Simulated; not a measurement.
Run report: CsRe₂, single-point calculation

CsRe₂ (P-3m1, 3 atoms in the cell), computed with DFT PBE, scalar-relativistic, plane waves, PAW, no spin polarisation.

The structure was made by swapping elements on the sites of another compound; it need not be a known phase. It belongs to a series of runs on one base structure; here: YCd2 type (P-3m1, No. 164). Figures and captions count atoms from 1; the log counts them from 0 in places.

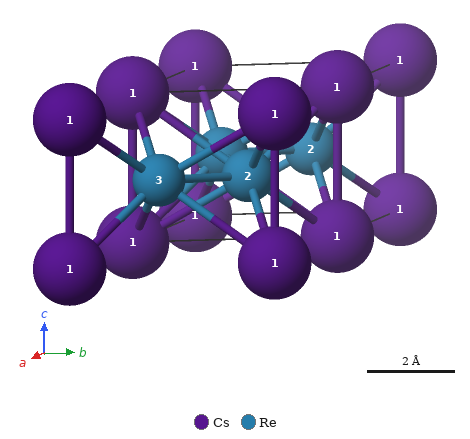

The structure (ball-and-stick view of the cell of the calculation, repeated 2 × 1 × 1, seen slightly off an axis; atoms are numbered from 1 in the order of the input).

Summary

| quantity | value |
| --- | --- |
| outcome | converged |
| space group (tolerance 0.01 Å) | P-3m1 (164) |
| electrons treated | 39 |
| free energy | −27399.2687 eV |
| Fermi energy | 13.933 eV |
| gap on the k-point mesh | none (metallic) |
| pressure | −10.09 GPa |
| largest force (length of the vector) | 0.075 eV/Å |
| hardware | 1 thread of Intel Xeon (Sapphire Rapids), 192 GiB of memory available, shared host |
| wall time | 2.6 s |
| peak memory | 0.4 GiB |

Spin–orbit coupling is left out, which matters for Re.

The input
```yaml
crystal:
  lattice:
    - [4.8773129671, 0.0, 0.0]
    - [-2.4386564836, 4.2238769318, 0.0]
    - [0.0, 0.0, 3.4976375814]
  atoms:
    - { symbol: Cs, position: [0.0, 0.0, 0.0] }
    - { symbol: Re, position: [0.3333333333, 0.6666666667, 0.4783] }
    - { symbol: Re, position: [0.6666666667, 0.3333333333, 0.5217] }
basis:
  ecutwfc: 420
kpoints:
  mp_grid: { grid: [6, 6, 6] }
hamiltonian:
  xc: pbe
scf:
  occupations: { method: gaussian, width: 0.1 }
  lower_state_search: "off"
output:
  forces: true
  stress: true
  eigenvalues: true
```

Launch command:
```bash
dft run input.yaml --threads 1 --pin off --max-ram 2560MiB --backend cpu --events-out ev --progress --plain --runs-dir out
```

Log
```
Engine: dft, x86_64-unknown-linux-gnu
Pseudopotentials: kind: paw
Pseudopotential: Cs, paw, valence charge 9, recommended cutoff 420 eV (normal), Cs.paw
Pseudopotential: Re, paw, valence charge 15, recommended cutoff 420 eV (normal), Re.paw
Functional definition: PBE
  parameter kappa = 0.804
  parameter beta = 0.06672455060314922
  exchange = pbe_x(kappa = kappa, mu = beta*pi^2/3)
  correlation = pbe_c(beta = beta)
Crystal: 3 atoms, lattice volume = 72.055 Å³
Basis set: ecut = 420 eV, 1397 PW (Γ), exchange–correlation on 72×72×48 points (8 copies of the dense FFT grid, shifted against one another)
Bands: 24, of which v1, the nominal top of the filled ones, is band 20 counted from 1 (19 counted from 0)
Symmetry: 12 space group operations
Space group: P-3m1 (ITA 164), of the structure as read, at distance tolerance 4.2e-5 Å
k-points: 34 of 216
Non-local potential: Cs, projectors of the file, l = 0: 3, l = 1: 2, l = 2: 2, l = 3: 2
Non-local potential: Re, projectors of the file, l = 0: 3, l = 1: 2, l = 2: 2, l = 3: 1
PAW form: soft (Blöchl's): semilocal exchange-correlation on the pseudo side does not see the compensation charge
PAW one-centre angular grid: Cs, 194 points (default); XC on 64 Gauss nodes
PAW one-centre angular grid: Re, 590 points (default); XC on 64 Gauss nodes
Initial density: superposition of atomic densities (neutral atoms: chi_scale 0, normalization atom), corrected by the library's trained network
Initial wavefunctions: pseudopotential atomic-orbital guess
Functional: x = pbe(κ = 0.804, μ = 0.2195149727645171), c = pbe(β = 0.06672455060314922)
SCF iter   1: F=—  HF=-27399.266443 eV  |F-HF|=—  |Δ(HF+E_count)|=         —  Δρ=3.99e-3  dr2=8.67e-3  ethr=1.77e-3  ⟨swp⟩=5.1  Hψ=3349  notcnv=0
preconditioner: auto → Kerker (q_TF=auto, 2.463 Å⁻¹)  [metal: Δε(μ)=0.008 eV  Ē_g=4.941 eV  σ=0.100 eV  W_gap=0.05  n_scr=20 (ndim 8)  ℏωp=20.0 eV  f_vac=0.000  D(μ)=4.80/eV (n_scr^D=44)]
SCF iter   2: F=—  HF=-27399.268020 eV  |F-HF|=—  |Δ(HF+E_count)|=   1.58e-3  Δρ=2.29e-3  dr2=3.31e-3  ethr=2.22e-5  ⟨swp⟩=1.5  Hψ=1106  notcnv=0
SCF iter   3: F=—  HF=-27399.268721 eV  |F-HF|=—  |Δ(HF+E_count)|=   7.01e-4  Δρ=4.42e-4  dr2=1.25e-4  ethr=8.49e-6  ⟨swp⟩=2.4  Hψ=1193  notcnv=0
SCF iter   4: F=—  HF=-27399.268744 eV  |F-HF|=—  |Δ(HF+E_count)|=   2.30e-5  Δρ=1.01e-4  dr2=1.26e-5  ethr=3.20e-7  ⟨swp⟩=2.8  Hψ=1341  notcnv=0
SCF iter   5: F=—  HF=-27399.268715 eV  |F-HF|=—  |Δ(HF+E_count)|=   2.90e-5  Δρ=3.34e-5  dr2=1.18e-6  ethr=3.23e-8  ⟨swp⟩=2.1  Hψ=1127  notcnv=0
SCF iter   6: F=-27399.268715 eV  HF=-27399.268715 eV  |F-HF|=2.58e-8  |Δ(HF+E_count)|=   2.69e-8  Δρ=8.07e-6  dr2=7.69e-8  ethr=2.56e-10  ⟨swp⟩=3.1  Hψ=3028  notcnv=0
SCF 1 converged in 6 iterations: F = -27399.268715 eV  dr2 = 7.69e-8
  greatest PAW one-centre occupation: 1.000 electrons in one spin orbital (limit 2), on the Re atom at site 2 (counted from 0), in its partial waves of l = 0
```

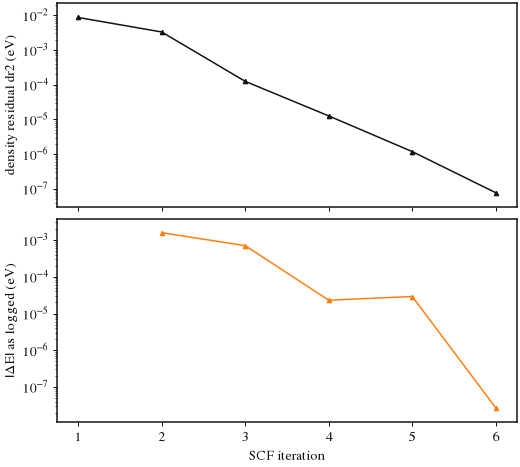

Convergence of the self-consistent field: density residual dr2 and size of the energy change against the SCF iteration. The residual falls at every step.

```
SCF converged after 6 iterations
Free energy (F): -27399.268715 eV
Harris-Foulkes:  -27399.268715 eV  (|F-HF|=2.58e-8)
Internal energy: -27399.243127 eV  (E = F + TS)
E sigma→0 (E₀):  -27399.255921 eV
Entropy (-TS):   -0.025588 eV (-8.529 meV/atom)
Fermi energy:    13.932857 eV
--- Per-component energies (eV) ---
  E_band       = -400.263080
  E_kinetic    = 1209.604760
  E_local      = -2662.742998  (includes V_loc(G=0)·N_el)
  E_nonlocal   = 138.150881
  E_hartree    = 973.767942
  E_xc         = -973.430935
  E_vxc        = -723.628657  (∫ρ·V_xc dr)
  E_paw        = -22386.627505  (= ΣΔE_a)
  E_vpaw       = -309.184933  (= ΣTr[D̂ρ^β])
  E_aug_tail   = -0.000150  (compensation charges beyond the density's cutoff)
  E_ewald      = -3697.965122
  E_smearing   = -0.025588  (= −TS)
  E_closure    = 0.000000  (closes the sum)
  Σ components = -27399.268715   (vs F -27399.268715, Δ=0.00e0)
--- Forces (eV/Å), atoms counted from 1 ---
  atom   1  Cs     0.00000000    -0.00000000     0.00000000
  atom   2  Re     0.00000000     0.00000000    -0.07491528
  atom   3  Re     0.00000000    -0.00000000     0.07491528
  max |Σ_I F_I| component: 4.63e-18 eV/Å
--- Stress (GPa, compression-positive) ---
      -13.944656       0.000000      -0.000000
       -0.000000     -13.944656       0.000000
       -0.000000       0.000000      -2.366664
  P = ⅓ Tr σ = -10.0853 GPa (-100.853 kbar)
--- Band table (eV; the first three rows and the last of 34) ---
  k-point 0: bands = ["-65.9635", "-65.9226", "-27.9419", "-27.9419", "-27.8339", "-27.7650", "-27.6167", "-27.6167", "-7.7053", "5.0746", "5.0746", "6.6518", "8.6523", "11.0171", "12.4011", "12.4011", "12.4058", "12.9442", "12.9442", "13.8803", "13.8803", "14.5118", "14.5118", "16.4060"]
  k-point 1: bands = ["-65.9633", "-65.9224", "-27.9408", "-27.9408", "-27.8459", "-27.7755", "-27.6158", "-27.6158", "-7.6041", "5.1986", "5.1986", "5.5285", "9.4095", "11.5268", "12.0616", "12.0616", "12.8408", "12.8408", "12.9675", "13.2100", "13.2100", "14.7835", "14.7835", "17.2160"]
  k-point 2: bands = ["-65.9627", "-65.9219", "-27.9386", "-27.9386", "-27.8698", "-27.7965", "-27.6142", "-27.6142", "-7.3880", "4.0596", "5.4728", "5.4728", "10.6800", "11.4434", "11.4434", "12.3127", "12.3127", "12.4418", "12.8356", "12.8356", "14.4710", "14.8458", "14.8458", "17.4977"]
  k-point 33: bands = ["-65.9420", "-65.9420", "-27.9750", "-27.8477", "-27.8477", "-27.7733", "-27.7733", "-27.5749", "-7.2623", "3.8440", "5.2821", "5.2821", "10.9413", "10.9413", "11.3559", "11.6632", "13.3456", "13.3456", "13.6260", "13.6260", "14.5738", "15.5411", "15.5411", "16.3390"]
```

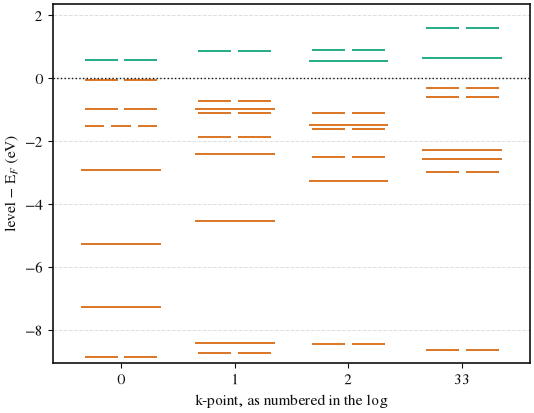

Kohn–Sham levels near the Fermi level (dotted) at the few k-points that the log prints; levels within 0.02 eV of each other stand side by side. The system is metallic on the full mesh.
